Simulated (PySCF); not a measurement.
# singlet [HO2]+: levels of theory compared

We compute a comparison of 6 runs (HF/STO-3G, B3LYP/def2-TZVPPD, BHLYP/def2-TZVPPD, BLYP/def2-TZVPPD, M06-2X/def2-TZVPPD, wB97X/def2-TZVPPD) of singlet [HO2]+. 

The calculation is run with PySCF 2.14.0.

### Step 1. The structure to begin with

[HO2]+ has 3 atoms, charge +1, and is taken as a singlet. SMILES of the parent species: `[O]O`. Geometry: relaxed at GFN2-xTB. That shape belongs to the parent species and isn't relaxed for this state.

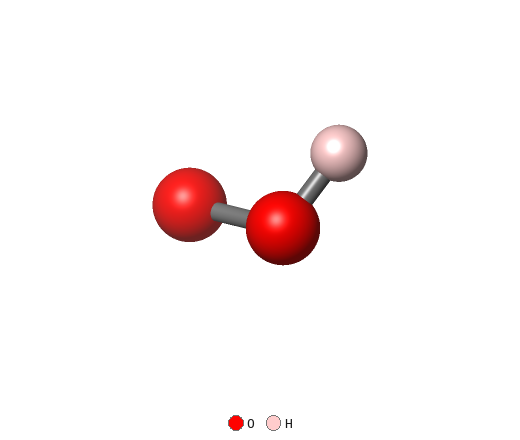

Viewed from a chosen angle; oxygen red, hydrogen pink.

### Step 2. A single-point energy at HF/STO-3G (run 1)

The input, run.py:

```python
from pyscf import gto, scf

mol = gto.Mole()
mol.atom = '''
O     -0.366460     0.947510    -0.094170
O     -0.239810    -0.346560    -0.168450
H      0.606270    -0.600950     0.262620
'''
mol.max_memory = 1860
mol.charge = 1
mol.spin = 0
mol.verbose = 3
mol.basis = 'sto-3g'
mol.build()

mf = scf.RHF(mol)
mf.conv_tol = 1e-10
mf.kernel()
if not mf.converged:
    mf = mf.newton().run(mf.mo_coeff, mf.mo_occ)

etot = mf.e_tot
print('E = %.10f Eh' % etot)
```

Launch:

```bash
$ OMP_NUM_THREADS=1 python run.py
```

Standard output:

```text
converged SCF energy = -147.811786222583
E = -147.8117862226 Eh
```

It took 0.71 s on 1 thread of Intel Xeon at 2.70GHz, shared host; peak memory 0.099 GiB.

### Step 3. A single-point energy at B3LYP/def2-TZVPPD (run 2)

The input, job.py:

```python
from pyscf import gto, dft

molecule = gto.M(
    atom=[
    ('O', (-0.366460, 0.947510, -0.094170)),
    ('O', (-0.239810, -0.346560, -0.168450)),
    ('H', (0.606270, -0.600950, 0.262620)),
],
    max_memory=1860,
    verbose=3,
    charge=1,
    basis='def2-tzvppd',
)

calc0 = dft.RKS(molecule)
calc0.xc = 'b3lyp'
calc0.conv_tol = 1e-10
calc0.grids.level = 5
calc0.kernel()
if not calc0.converged:
    calc0 = calc0.newton().run(calc0.mo_coeff, calc0.mo_occ)

energy = calc0.e_tot
print('Final energy', energy)
```

Launch:

```bash
$ OMP_NUM_THREADS=1 python job.py
```

Standard output:

```text
converged SCF energy = -150.523441686634
Final energy -150.523441686634
```

Wall time 11 s (1 thread of Intel Xeon at 2.70GHz, shared host); peak memory 0.46 GiB.

Run 3 isn't shown in full; the table further down has it.

### Step 4. A single-point energy at BLYP/def2-TZVPPD (run 4)

The input, calc.py:

```python
from pyscf import gto, dft

mol = gto.M(
    atom='O -0.366460 0.947510 -0.094170; O -0.239810 -0.346560 -0.168450; H 0.606270 -0.600950 0.262620',
    basis='def2-tzvppd',
    max_memory=1860,
    verbose=4,
    charge=1,
)

mf = dft.RKS(mol)
mf.xc = 'blyp'
mf.grids.level = 5
mf.conv_tol = 1e-10
mf.kernel()
if not mf.converged:
    mf = mf.newton().run(mf.mo_coeff, mf.mo_occ)

e_final = mf.e_tot
print('Final energy', e_final)
```

Launch:

```bash
$ OMP_NUM_THREADS=1 python calc.py
```

Standard output:

```text
PySCF version 2.14.0

[... 75 lines left out ...]
converged SCF energy = -150.530151101448
Final energy -150.53015110144827
```

Wall time 13 s (1 thread of Intel Xeon at 2.70GHz, shared host); peak memory 0.46 GiB.

Run 5 isn't shown in full; the table further down has it.

### Step 5. The energy at wB97X/def2-TZVPPD (run 6)

The input, input.py:

```python
from pyscf import gto, dft

mol = gto.M(
    atom='''
O     -0.692509     1.790534    -0.177956
O     -0.453175    -0.654903    -0.318324
H      1.145684    -1.135631     0.496280
''',
    unit='bohr',
    verbose=3,
    basis='def2-tzvppd',
    max_memory=1860,
    charge=1,
    spin=0,
)

mf = dft.RKS(mol)
mf.xc = 'wb97x'
mf.conv_tol = 1e-10
mf.grids.level = 5
mf.kernel()
if not mf.converged:
    mf = mf.newton().run(mf.mo_coeff, mf.mo_occ)

e_final = mf.e_tot
print(f'total energy: {e_final:.8f} hartree')
```

Launch:

```bash
$ OMP_NUM_THREADS=1 python input.py
```

Standard output:

```text
converged SCF energy = -150.485469870189
total energy: -150.48546987 hartree
```

Run time: 14 s. Hardware: 1 thread of Intel Xeon at 2.70GHz, shared host; peak memory 0.46 GiB.

### Step 6. The series

```
run               level  integration grid  energy (Eh)  HOMO energy (eV)  LUMO energy (eV)  HOMO–LUMO gap (eV)  wall time
  1           HF/STO-3G                 –  -147.811786            -24.26             -9.04               15.22     0.71 s
  2   B3LYP/def2-TZVPPD                 5  -150.523442            -19.41            -16.33                3.08       11 s
  3   BHLYP/def2-TZVPPD                 5  -150.432554            -22.01            -14.42                7.59       11 s
  4    BLYP/def2-TZVPPD                 5  -150.530151            -17.43            -17.29                0.14       13 s
  5  M06-2X/def2-TZVPPD                 5  -150.455066            -21.77            -14.41                7.36       16 s
  6   wB97X/def2-TZVPPD                 5  -150.485470            -22.25            -13.31                8.93       14 s
```

### Step 7. Results

| quantity | value |
| --- | --- |
| run 6: total energy | -150.48547 Eh |
| run 6: HOMO energy | -22.25 eV |
| run 6: LUMO energy | -13.31 eV |
| run 6: HOMO–LUMO gap | 8.93 eV |

The HOMO–LUMO gap runs from 0.14 eV (BLYP/def2-TZVPPD) to 15.22 eV (HF/STO-3G). The two ends differ in method and basis. Totals of different functionals can't be ranked against each other. In run 1 the basis is minimal, so dipoles, gaps and forces are rough. All runs together took 65 s, the longest 16 s.
